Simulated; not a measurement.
**Run report: Gd, single-point calculation**

The run: single-point calculation of Gd (Fm-3m, 1 atom in the cell). Method and program: DFT, pbe96, all-electron datasets made for the crystal.

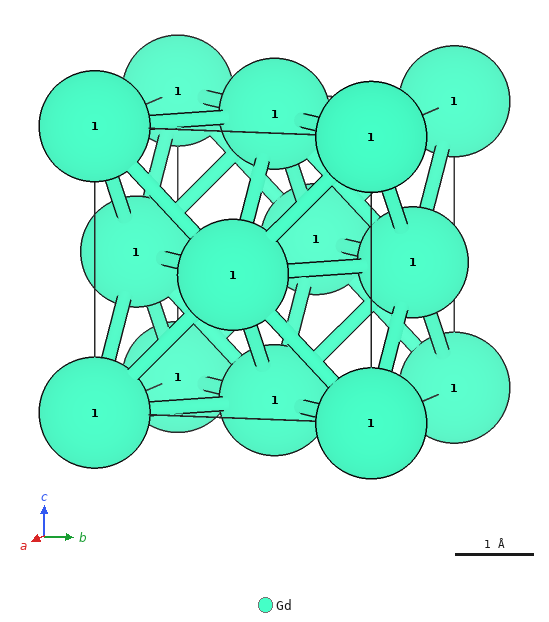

The structure as given in the input (ball-and-stick view of the cell 4 times as large as that of the calculation, set on its symmetry axes, seen slightly off an axis; atoms are numbered from 1 in the order of the input). An atom can appear more than once, as a periodic image. Near neighbours in the periodic cell (some may lie outside the picture): Gd has 12 Gd at 2.65 Å.

Input
```yaml
crystal:
  lattice:
    - [0.0, 1.8741845343, 1.8741845343]
    - [1.8741845343, 0.0, 1.8741845343]
    - [1.8741845343, 1.8741845343, 0.0]
  atoms:
    - { symbol: Gd, position: [0.0, 0.0, 0.0], spin: 7.0 }
magnetization:
  spin_polarized: true
kpoints:
  mp_grid: { grid: [13, 13, 13] }
scf:
  occupations: { method: fermi_dirac, width: 0.05 }
  max_iter: 100
hamiltonian:
  xc: pbe96
  pseudopotentials: { kind: all_electron, datasets: crystal }
output:
  forces: true
  stress: true
  eigenvalues: true
```

Run as:
```bash
dft run input.yaml --threads 1 --pin off --max-ram 3072MiB --backend cpu --events-out ev --progress --plain --runs-dir out
```

Output
```
Error: YAML parse error: error: line 16 column 7: hamiltonian.xc: unknown variant `pbe96`, expected one of `lda`, `lda-pw`, `pw92`, `pbe`, `pbesol`, `rpbe`, `revpbe`, `blyp`, `pbe0`, `revpbe0`, `b3lyp`, `b3lyp5`, `hse06`, `wpbeh`, `hiss`, `lc_wpbe`, `cam_b3lyp`, `hf`, `r2scan`, `r2scanh`, `r2scan0`, `r2scan50`
  --> <input>:16:7
   |
14 |   max_iter: 100
15 | hamiltonian:
16 |   xc: pbe96
   |       ^ hamiltonian.xc: unknown variant `pbe96`, expected one of `lda`, `lda-pw`, `pw92`, `pbe`, `pbesol`, `rpbe`, `revpbe`, `blyp`, `pbe0`, `revpbe0`, `b3lyp`, `b3lyp5`, `hse06`, `wpbeh`, `hiss`, `lc_wpbe`, `cam_b3lyp`, `hf`, `r2scan`, `r2scanh`, `r2scan0`, `r2scan50`
17 |   pseudopotentials: { kind: all_electron, datasets: crystal }
18 | output:
   |
```

What the run reported

```csv
quantity,value
outcome,refused by the program
space group (tolerance 0.01 Å),Fm-3m (225)
hardware,"1 thread of Arm Neoverse V1, 112 GiB of memory available, shared host"
```

What went wrong

This input holds a deliberate fault: an unknown functional (`hamiltonian.xc`). The program refused the input: “YAML parse error: error: line 16 column 7: hamiltonian.xc: unknown variant `pbe96`, expected one of `lda`, `lda-pw`, `pw92`, `pbe`, `pbesol`, `rpbe`, `revpbe`, `blyp`, `pbe0`, `revpbe0`, `b3lyp`, `b3lyp5`, `hse06`, `wpbeh`, `hiss`, `lc_wpbe`, `cam_b3lyp`, `hf`, `r2scan`, `r2scanh`, `r2scan0`, `r2scan50` --> …”

Run time: the run behind this lasted 0.02 s of wall time on one thread of Arm Neoverse V1. The machine was shared, and the program was a development build.
